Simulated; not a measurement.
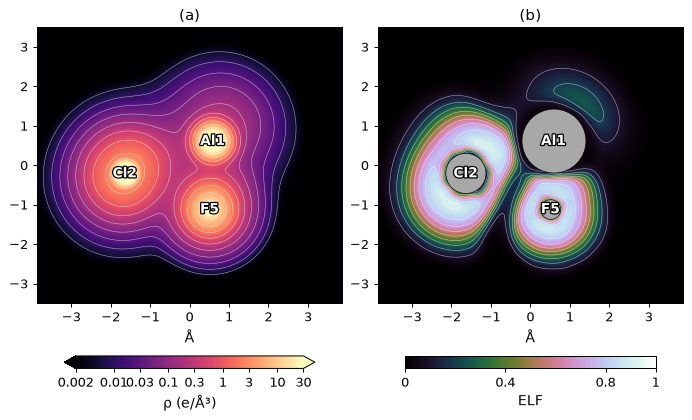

The picture shows: AlClFH₂ (doublet). (a) total electron density; (b) electron localisation function on the plane of atoms Cl2, Al1 and F5. Grey discs cover the atomic cores in the ELF map.

Computed with an electronic-structure code, UKS PBE0-D4/6-31G*.

Input

```
crystal:
  periodic: [false, false, false]
  atoms:
    - { symbol: Al, position_ang: [3.0e-05, 6.5e-05, -0.096775] }
    - { symbol: Cl, position_ang: [0.000324, -0.001257, 2.095957] }
    - { symbol: H, position_ang: [1.413548, 0.000256, -0.796876] }
    - { symbol: H, position_ang: [-1.413638, 0.000256, -0.796573] }
    - { symbol: F, position_ang: [-0.000264, 0.00068, 4.794267] }
magnetization:
  spin_polarized: true
  initial_magnetization: 1
basis:
  gaussian: { orbitals: "6-31G*" }
hamiltonian:
  xc: pbe0
  dispersion: d4
relax:
  f_tol: 0.03
  max_steps: 50
output:
  orbitals: {}
```

Run with:

```sh
dft run input.yaml --threads 2 --pin off --max-ram 3072MiB --backend cpu --events-out ev --progress --plain --runs-dir out
```

The fields are those of the run's last geometry, not of the input's.

Describe what can be read from this map.

- Atoms in the plane: Al, Cl and F.
- Al–F (1.74 Å): the density is about 0.69 e/Å³ at the midpoint; the ELF peaks at about 0.85 in the valence shell of F, 0.5 Å from its nucleus, and is about 0.30 at the midpoint.
- Al–Cl (2.38 Å): the density is about 0.39 e/Å³ at the midpoint; the ELF peaks at about 0.85 in the valence shell of Cl, 0.8 Å from its nucleus, and is about 0.70 at the midpoint.
- The ELF also peaks beside F5 and Cl2, away from the bonds: non-bonding electrons, paired or unpaired.

Timing: the PBE0-D4/6-31G* relaxation behind this (5 atoms in its input) took 31 s of wall time on 2 threads of Intel Xeon 6975P-C (Granite Rapids), with a peak memory of 0.17 GiB. The host was shared with other jobs. The program was a development build.
